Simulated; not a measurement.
# CaHf3: from a guess to a relaxed structure

Aim: relax a trial structure of CaHf3 and see where it ends.

Method: DFT PBE, scalar-relativistic, plane waves, PAW.

2 further runs of the same task are left out: 1 that didn't finish, 1 set aside as unsound or not needed.

## 1. Starting point

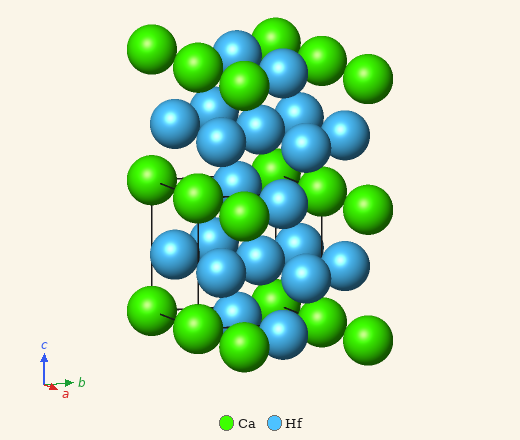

The starting structure, seen slightly off an axis (calcium green, hafnium blue). 2×1×2 cells are drawn. Atoms on the faces are drawn again on the opposite ones.

Structure file:

```
Ca Hf
1.0
     4.61912    0.00000    0.00000
     0.00000    4.61912    0.00000
     0.00000    0.00000    4.61912
Ca Hf
1 3
Direct
  0.00000 0.00000 0.00000
  0.00000 0.50000 0.50000
  0.50000 0.00000 0.50000
  0.50000 0.50000 0.00000
```

Recipe of the guess: random cell by space group and Wyckoff sites (Pm-3m, No. 221). The dimensions are guesses.

## 2. Probe: one point on a coarse mesh

The input, input.yaml:

```yaml
crystal:
  lattice:
    - [4.61912182, 0.0, 0.0]
    - [0.0, 4.61912182, 0.0]
    - [0.0, 0.0, 4.61912182]
  atoms:
    - { symbol: Ca, position: [0.0, 0.0, 0.0] }
    - { symbol: Hf, position: [0.0, 0.5, 0.5] }
    - { symbol: Hf, position: [0.5, 0.0, 0.5] }
    - { symbol: Hf, position: [0.5, 0.5, 0.0] }
basis:
  ecutwfc: 420
kpoints:
  mp_grid: { grid: [4, 4, 4] }
hamiltonian:
  xc: pbe
scf:
  occupations: { method: gaussian, width: 0.1 }
  lower_state_search: "off"
output:
  forces: true
  stress: true
  eigenvalues: true
```

The run is started by

```console
> dft run input.yaml --threads 1 --pin off --max-ram 2560MiB --backend cpu --events-out ev --progress --plain --runs-dir out
```

The program printed, shortened:

```text
Warning: RAYON_NUM_THREADS=1 ignored (pool sized by the plan → 1); use --threads N
[...]
Pseudopotentials: kind: paw
Pseudopotential: Ca, paw, valence charge 10, recommended cutoff 420 eV (normal), Ca.paw
Pseudopotential: Hf, paw, valence charge 26, recommended cutoff 420 eV (normal), Hf.paw
Functional definition: PBE
[...]
Crystal: 4 atoms, lattice volume = 98.555 Å³
Basis set: ecut = 420 eV, 1935 PW (Γ), exchange–correlation on 64×64×64 points (8 copies of the dense FFT grid, shifted against one another)
Bands: 53, of which v1, the nominal top of the filled ones, is band 44 counted from 1 (43 counted from 0)
Symmetry: 48 space group operations
Space group: Pm-3m (ITA 221), of the structure as read, at distance tolerance 4.6e-5 Å
k-points: 10 of 64
[...]
SCF iter   1: F=—  HF=-48979.352095 eV  |F-HF|=—  |Δ(HF+E_count)|=         —  Δρ=3.42e-3  dr2=3.41e-2  ethr=1.77e-3  ⟨swp⟩=6.5  Hψ=1779  notcnv=0
[...]
SCF iter   8: F=-48979.345387 eV  HF=-48979.345387 eV  |F-HF|=8.29e-10  |Δ(HF+E_count)|=   4.48e-8  Δρ=2.07e-6  dr2=3.53e-9  ethr=8.92e-11  ⟨swp⟩=4.8  Hψ=1939  notcnv=0
[...]
SCF converged after 8 iterations
Free energy (F): -48979.345387 eV
[...]
E sigma→0 (E₀):  -48979.337003 eV
Entropy (-TS):   -0.016770 eV (-4.192 meV/atom)
Fermi energy:    15.631639 eV
[...]
--- Forces (eV/Å), atoms counted from 1 ---
  atom   1  Ca    -0.00000000    -0.00000000     0.00000000
  atom   2  Hf     0.00000000     0.00000000     0.00000000
  atom   3  Hf     0.00000000    -0.00000000     0.00000000
  atom   4  Hf     0.00000000     0.00000000    -0.00000000
[...]
--- Stress (GPa, compression-positive) ---
       -0.470099       0.000000       0.000000
        0.000000      -0.470099       0.000000
        0.000000       0.000000      -0.470099
  P = ⅓ Tr σ = -0.4701 GPa (-4.701 kbar)
--- Band table (eV; the first three rows and the last of 10) ---
[...]
```

It took 2.6 s on 1 thread of Intel Xeon at 2.80GHz (Skylake/Cascade Lake), shared host; peak memory 0.43 GiB.

The probe gives pressure -0.5 GPa, largest force 0.00 eV/Å, gap on this mesh none (metal). A guess like this is first relaxed loosely on the coarse mesh.

## 3. Rough relaxation on the coarse mesh

input.yaml, as its differences from that of step 2:

```diff
@@ -23 +23,6 @@
   eigenvalues: true
+relax:
+  adjacent_minimum: "off"
+  f_tol: 0.04
+  max_steps: 70
+  cell: { stress_tol: 0.4 }
```

The run is started by

```console
> dft run input.yaml --threads 1 --pin off --max-ram 2560MiB --backend cpu --events-out ev --progress --plain --runs-dir out
```

The program printed, shortened:

```text
Warning: RAYON_NUM_THREADS=1 ignored (pool sized by the plan → 1); use --threads N
[...]
[... 4 set-up lines as earlier in the session ...]
[...]
Crystal: 4 atoms, lattice volume = 98.555 Å³
Basis set: ecut = 420 eV, 1935 PW (Γ), exchange–correlation on 64×64×64 points (8 copies of the dense FFT grid, shifted against one another)
Bands: 53, of which v1, the nominal top of the filled ones, is band 44 counted from 1 (43 counted from 0)
[... 2 set-up lines as earlier in the session ...]
k-points: 10 of 64
[...]
SCF iter   1: F=—  HF=-48979.352095 eV  |F-HF|=—  |Δ(HF+E_count)|=         —  Δρ=3.42e-3  dr2=3.41e-2  ethr=1.77e-3  ⟨swp⟩=6.5  Hψ=1779  notcnv=0
[...]
  atom   4  Hf     0.00000000     0.00000000     0.00000000
[...]
--- Stress (GPa, compression-positive) ---
        0.372087       0.000000      -0.000000
        0.000000       0.372087       0.000000
       -0.000000       0.000000       0.372087
  P = ⅓ Tr σ = 0.3721 GPa (3.721 kbar)
--- Band table (eV; the first three rows and the last of 10) ---
[...]
--- Relaxed structure (2 steps of the walk, 2 accepted, 1 SCFs on fresh bases) ---
  F+E_penalty+E_count = -48979.34573893 eV   max|allowed force component| = 1.696e-29 eV/Å   (the final SCF, on the basis selected at the relaxed cell)
  cell:  # Å, volume = 97.4079 Å³
    - [4.6011331177067625, -6.018531076210111e-35, 2.2469182684517744e-34]
    - [-6.018531076210111e-35, 4.6011331177067625, 0.0]
    - [2.2469182684517744e-34, 0.0, 4.6011331177067625]
  atoms:
    - { symbol: Ca, position: [-2.7145000494425305e-38, 7.464875135966955e-38, -3.3931250618031614e-38] }
    - { symbol: Hf, position: [4.343200079108041e-37, 0.5, 0.5] }
    - { symbol: Hf, position: [0.5, -4.4110625803441086e-37, 0.5] }
    - { symbol: Hf, position: [0.5, 0.5, -6.107625111245792e-38] }
```

Wall time 8 s (1 thread of Intel Xeon at 2.80GHz (Skylake/Cascade Lake), shared host); peak memory 0.45 GiB.

Relaxation path:

| step | E - E(step 1) (eV/cell) | largest force component (eV/Å) | pressure (GPa) | volume (Å³) |
| --- | --- | --- | --- | --- |
| 1 | 0.0000 | 0.0000 | -0.47 | 98.55 |
| 2 | -0.0006 | 0.0000 | 0.37 | 97.41 |
| 3 | -0.0004 | 0.0000 | 0.37 | 97.41 |

Step 1 is the start. Step 3 repeats the geometry before it on a plane-wave basis chosen anew for that cell, so its energy need not be comparable with the rows above.

|  | before | after | change |
| --- | --- | --- | --- |
| a (Å) | 4.619 | 4.601 | -0.4 % |
| b (Å) | 4.619 | 4.601 | -0.4 % |
| c (Å) | 4.619 | 4.601 | -0.4 % |
| volume (Å³/atom) | 24.64 | 24.35 | -1.2 % |
| shortest distance (Å) | 3.266 | 3.253 | -0.4 % |
| space group (0.01 Å) | Pm-3m | Pm-3m | same |

Forces and stress were held to the start's 48 operations: a distortion of lower symmetry was not tested.

## 4. Full relaxation

The end of the coarse run is made exact in the group found at a tolerance of 0.06 Å and reduced to its primitive cell.

The input, input.yaml:

```yaml
crystal:
  lattice:
    - [4.6011331177, 0.0, 0.0]
    - [0.0, 4.6011331177, 0.0]
    - [0.0, 0.0, 4.6011331177]
  atoms:
    - { symbol: Ca, position: [0.0, 0.0, 0.0] }
    - { symbol: Hf, position: [0.0, 0.5, 0.5] }
    - { symbol: Hf, position: [0.5, 0.0, 0.5] }
    - { symbol: Hf, position: [0.5, 0.5, 0.0] }
basis:
  ecutwfc: 420
kpoints:
  mp_grid: { grid: [10, 10, 10] }
hamiltonian:
  xc: pbe
scf:
  occupations: { method: gaussian, width: 0.1 }
output:
  forces: true
  stress: true
  eigenvalues: true
relax:
  adjacent_minimum: "off"
  f_tol: 0.01
  max_steps: 80
  cell: { stress_tol: 0.05 }
```

The run is started by

```console
> dft run input.yaml --threads 1 --pin off --max-ram 2560MiB --backend cpu --events-out ev --progress --plain --runs-dir out
```

The program printed, shortened:

```text
Warning: RAYON_NUM_THREADS=1 ignored (pool sized by the plan → 1); use --threads N
[...]
[... 4 set-up lines as earlier in the session ...]
[...]
Crystal: 4 atoms, lattice volume = 97.408 Å³
Basis set: ecut = 420 eV, 1935 PW (Γ), exchange–correlation on 64×64×64 points (8 copies of the dense FFT grid, shifted against one another)
Bands: 53, of which v1, the nominal top of the filled ones, is band 44 counted from 1 (43 counted from 0)
[... 2 set-up lines as earlier in the session ...]
k-points: 56 of 1000
[...]
SCF iter   1: F=—  HF=-48979.329641 eV  |F-HF|=—  |Δ(HF+E_count)|=         —  Δρ=3.78e-3  dr2=3.07e-2  ethr=1.77e-3  ⟨swp⟩=6.9  Hψ=10324  notcnv=0
[...]
  atom   4  Hf    -0.00000000    -0.00000000     0.00000000
[...]
--- Stress (GPa, compression-positive) ---
       -0.001455       0.000000      -0.000000
        0.000000      -0.001455       0.000000
       -0.000000       0.000000      -0.001455
  P = ⅓ Tr σ = -0.0015 GPa (-0.015 kbar)
--- Band table (eV; the first three rows and the last of 56) ---
[...]
--- Relaxed structure (3 steps of the walk, 3 accepted, 1 SCFs on fresh bases) ---
  F+E_penalty+E_count = -48979.32609103 eV   max|allowed force component| = 1.118e-29 eV/Å   (the final SCF, on the basis selected at the relaxed cell)
  cell:  # Å, volume = 97.8385 Å³
    - [4.607902055808201, -1.64255743954901e-35, 3.209883240645393e-35]
    - [-1.64255743954901e-35, 4.607902055808201, 0.0]
    - [1.6049416203226962e-35, 0.0, 4.607902055808201]
  atoms:
    - { symbol: Ca, position: [-5.056362345262088e-40, -3.3265598057415065e-41, -3.991864105426079e-41] }
    - { symbol: Hf, position: [3.725739622548359e-40, 0.5, 0.5] }
    - { symbol: Hf, position: [0.5, -3.326545529712133e-41, 0.5] }
    - { symbol: Hf, position: [0.5, 0.5, -3.9918656916393296e-41] }
```

It took 47 s on 1 thread of Intel Xeon at 2.80GHz (Skylake/Cascade Lake), shared host; peak memory 0.56 GiB.

Relaxation path:

| step | E - E(step 1) (eV/cell) | largest force component (eV/Å) | pressure (GPa) | volume (Å³) |
| --- | --- | --- | --- | --- |
| 1 | 0.0000 | 0.0000 | 0.32 | 97.41 |
| 2 | 0.0000 | 0.0000 | -0.25 | 98.18 |
| 3 | -0.0004 | 0.0000 | 0.00 | 97.84 |
| 4 | -0.0004 | 0.0000 | 0.00 | 97.84 |

Step 1 is the start. Step 4 repeats the geometry before it on a plane-wave basis chosen anew for that cell, so its energy need not be comparable with the rows above.

|  | before | after | change |
| --- | --- | --- | --- |
| a (Å) | 4.601 | 4.608 | +0.1 % |
| b (Å) | 4.601 | 4.608 | +0.1 % |
| c (Å) | 4.601 | 4.608 | +0.1 % |
| volume (Å³/atom) | 24.35 | 24.46 | +0.4 % |
| shortest distance (Å) | 3.253 | 3.258 | +0.1 % |
| space group (0.01 Å) | Pm-3m | Pm-3m | same |

Forces and stress were held to the start's 48 operations: a distortion of lower symmetry was not tested.

## 5. Variant: xc lda, ecutwfc left out

The input, input.yaml:

```yaml
crystal:
  lattice:
    - [4.6079020558, 0.0, 0.0]
    - [0.0, 4.6079020558, 0.0]
    - [0.0, 0.0, 4.6079020558]
  atoms:
    - { symbol: Ca, position: [0.0, 0.0, 0.0] }
    - { symbol: Hf, position: [0.0, 0.5, 0.5] }
    - { symbol: Hf, position: [0.5, 0.0, 0.5] }
    - { symbol: Hf, position: [0.5, 0.5, 0.0] }
kpoints:
  mp_grid: { grid: [10, 10, 10] }
hamiltonian:
  xc: lda
scf:
  occupations: { method: gaussian, width: 0.1 }
output:
  forces: true
  eigenvalues: true
  stress: true
```

The run is started by

```console
> dft run input.yaml --threads 1 --pin off --max-ram 2560MiB --backend cpu --events-out ev --progress --plain --runs-dir out
```

The program printed, shortened:

```text
Warning: RAYON_NUM_THREADS=1 ignored (pool sized by the plan → 1); use --threads N
[...]
[... 3 set-up lines as earlier in the session ...]
Functional definition: SPW92
[...]
Crystal: 4 atoms, lattice volume = 97.838 Å³
Basis set: ecut = 420 eV, 1935 PW (Γ)
Bands: 53, of which v1, the nominal top of the filled ones, is band 44 counted from 1 (43 counted from 0)
[... 2 set-up lines as earlier in the session ...]
k-points: 56 of 1000
[...]
SCF iter   1: F=—  HF=-48201.512042 eV  |F-HF|=—  |Δ(HF+E_count)|=         —  Δρ=6.79e-3  dr2=8.22e-2  ethr=1.77e-3  ⟨swp⟩=6.9  Hψ=10303  notcnv=0
[...]
SCF iter   8: F=-48201.494420 eV  HF=-48201.494420 eV  |F-HF|=4.07e-10  |Δ(HF+E_count)|=   9.56e-8  Δρ=2.41e-6  dr2=4.48e-9  ethr=1.14e-10  ⟨swp⟩=10.0  Hψ=14374  notcnv=0
[...]
SCF converged after 8 iterations
Free energy (F): -48201.494420 eV
[...]
E sigma→0 (E₀):  -48201.483736 eV
Entropy (-TS):   -0.021369 eV (-5.342 meV/atom)
Fermi energy:    15.446216 eV
[...]
--- Forces (eV/Å), atoms counted from 1 ---
  atom   1  Ca    -0.00000000    -0.00000000     0.00000000
  atom   2  Hf     0.00000000    -0.00000000     0.00000000
  atom   3  Hf     0.00000000    -0.00000000     0.00000000
  atom   4  Hf     0.00000000    -0.00000000    -0.00000000
[...]
--- Stress (GPa, compression-positive) ---
       -6.455581       0.000000       0.000000
       -0.000000      -6.455581       0.000000
        0.000000       0.000000      -6.455581
  P = ⅓ Tr σ = -6.4556 GPa (-64.556 kbar)
--- Band table (eV; the first three rows and the last of 56) ---
[...]
```

Run time: 11 s. Hardware: 1 thread of Intel Xeon at 2.80GHz (Skylake/Cascade Lake), shared host; peak memory 0.54 GiB.

```tsv
run	ending	energy change	pressure (GPa)	gap (eV)	force (eV/Å)	cycles	time
step 4	converged	-	0.0	0.00	0.00	-	47 s
variant	converged	not comparable	-6.5	0.00	0.00	8	11 s
```

After a change of functional the difference of the totals has no physical meaning; the pressure goes from 0.0 to -6.5 GPa. At this fixed cell a lower pressure means that this functional prefers a smaller volume than the reference.

## 6. Outcome

| quantity | value |
| --- | --- |
| symmetry at the end (tolerance 0.05 Å) | space group Pm-3m (No. 221) |
| conventional cell | a = 4.608 Å, b = 4.608 Å, c = 4.608 Å, α = 90.00°, β = 90.00°, γ = 90.00° |
| volume | 24.46 Å³/atom |
| energy over the elements | +0.41 eV/atom |
| gap on the mesh | none (metal) |

What this shows: The space group Pm-3m (No. 221) is kept, and the volume per atom shrinks by 0.7 % from the first guess. With a positive formation energy it can't be a ground state. No finished test with a distortion of lower symmetry is shown, so the end may be a saddle point. The runs treat Hf without spin-orbit coupling.
